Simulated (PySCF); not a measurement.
Run report: As2, excited-state calculation

System: As2, SMILES [As]#[As].
Method: TDDFT wB97X-D/aug-cc-pVTZ, vertical, gas phase, core orbitals frozen in the response (PySCF 2.14.0).

The geometry comes from this level: PBE0-D3(BJ)/def2-TZVP.

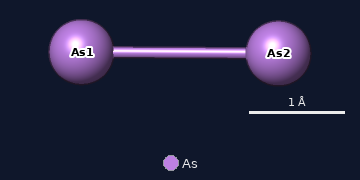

*The structure (ball-and-stick view, seen on its broad side; atoms are numbered from 1 in the order of the input).*

Input
```
{"job": {"kind": "uv", "xc": "wB97X-D", "basis": "aug-cc-pVTZ", "ip": true, "dynamic": false}, "charge": 0, "multiplicity": 1}
As     1.053125    -0.026791     0.000807
As    -1.035635    -0.002019    -0.012927
```

The first line tells a small driver script what to run in PySCF; the rest is the geometry in Å.

Launch command:
```bash
OMP_NUM_THREADS=1 python <driver script> task.json out
```

Output
```
coarse grid: 14664 points
cycle   1  E = -4471.9566318562  dE = -1.381e+00  |g| = 3.035e-01  |ddm| = 3.048e+00
cycle   2  E = -4471.9617589374  dE = -5.127e-03  |g| = 2.011e-01  |ddm| = 6.800e-01
cycle   3  E = -4471.9650767675  dE = -3.318e-03  |g| = 8.037e-03  |ddm| = 2.387e-01
cycle   4  E = -4471.9651163444  dE = -3.958e-05  |g| = 3.194e-03  |ddm| = 2.693e-02
cycle   5  E = -4471.9651206361  dE = -4.292e-06  |g| = 4.700e-04  |ddm| = 8.098e-03
final grid: 26152 points
cycle   6  E = -4471.9656037199  dE = -1.856e-07  |g| = 2.656e-04  |ddm| = 1.660e-03
cycle   7  E = -4471.9656037425  dE = -2.253e-08  |g| = 1.160e-04  |ddm| = 6.252e-04
cycle   8  E = -4471.9656037461  dE = -3.622e-09  |g| = 2.323e-05  |ddm| = 1.801e-04
cycle   9  E = -4471.9656037467  dE = -5.912e-10  |g| = 4.926e-06  |ddm| = 9.130e-05
```

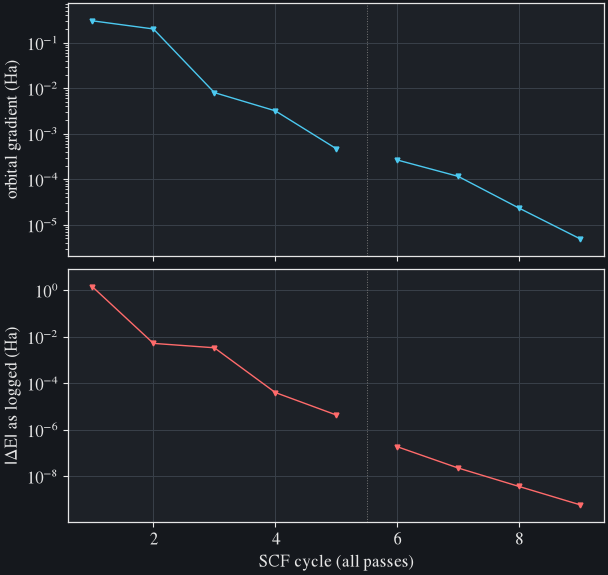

*Convergence of the self-consistent field: orbital gradient and size of the energy change against the SCF cycle. The dotted line marks the change from a coarse to the final integration grid.*

The first 5 cycles use a coarse grid, the final grid takes over at cycle 6, and the field converges after 9 cycles in all.

```
converged SCF energy = -4471.9656037467

Static polarisability (au): isotropic 63.414, principal 50.394 50.394 89.453

Singlet excitations
state   eV       nm        f      main configurations
  1   2.8315    437.9   0.00000   H->L 0.48, H-1->L+1 0.48
  2   3.2548    380.9   0.00000   H-1->L+1 0.47, H->L 0.47
  3   3.2550    380.9   0.00000   H->L+1 0.47, H-1->L 0.47
  4   3.7282    332.6   0.00000   H-2->L 0.95
  5   3.7282    332.6   0.00000   H-2->L+1 0.95
  6   5.4289    228.4   0.22171   H-1->L 0.41, H->L+1 0.41, H-2->L+9 0.08
  7   6.6965    185.1   0.22195   H->L+3 0.85, H->L+6 0.13
  8   6.6965    185.1   0.22195   H-1->L+3 0.85, H-1->L+6 0.13
  9   6.7653    183.3   0.00000   H->L+2 0.76, H->L+9 0.23
 10   6.7653    183.3   0.00000   H-1->L+2 0.76, H-1->L+9 0.23

Triplet excitations (Tamm-Dancoff, eV): 2.1777 2.4877 2.4879 2.8968
Vertical ionisation energy (delta-SCF) = 9.6906 eV
Vertical electron affinity (delta-SCF) = 0.8031 eV
```

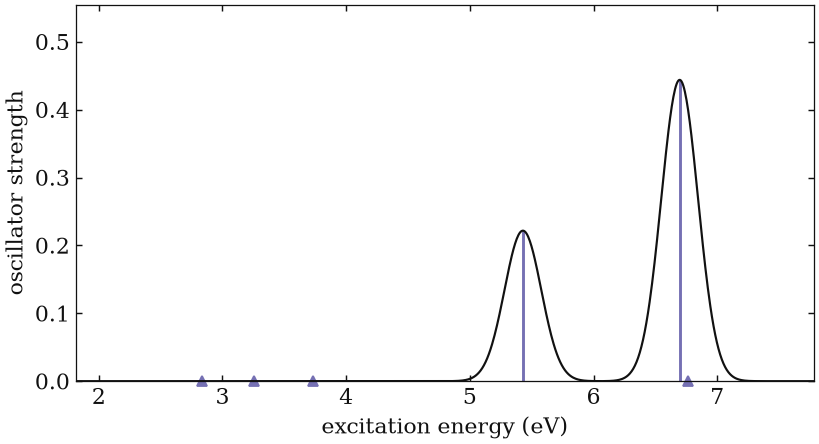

*Computed excitations as sticks (degenerate states added up, dark ones marked on the axis), with a Gaussian envelope of 0.35 eV full width at half maximum, scaled to the tallest.*

Of the 10 states the lowest lies at 2.83 eV (f = 0.000); the strongest line is at 6.70 eV, or 185 nm (f = 0.444, summed over 2 states that lie within 0.004 eV).

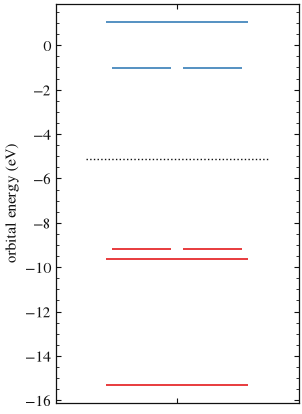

*Orbital energies near the frontier; the dotted line parts filled from empty levels, and levels within 0.02 eV of each other stand side by side.*

Highest filled −9.19 eV, lowest empty −1.04 eV, 8.15 eV apart.

Summary

```tsv
quantity	value
outcome	converged
total energy	−4471.965604 hartree
HOMO	−9.19 eV
LUMO	−1.04 eV
dipole moment	0.00 D
mean polarisability	63.41 a.u.
vertical ionisation energy	9.69 eV
vertical electron affinity	0.80 eV
lowest singlet excitation	2.83 eV
hardware	1 CPU thread, shared host
wall time	14 s
peak memory	0.48 GiB
```

Spin–orbit coupling is left out, which matters for the heavy atoms.

Hardware: one thread of Arm Neoverse V1. The machine was shared with other jobs.
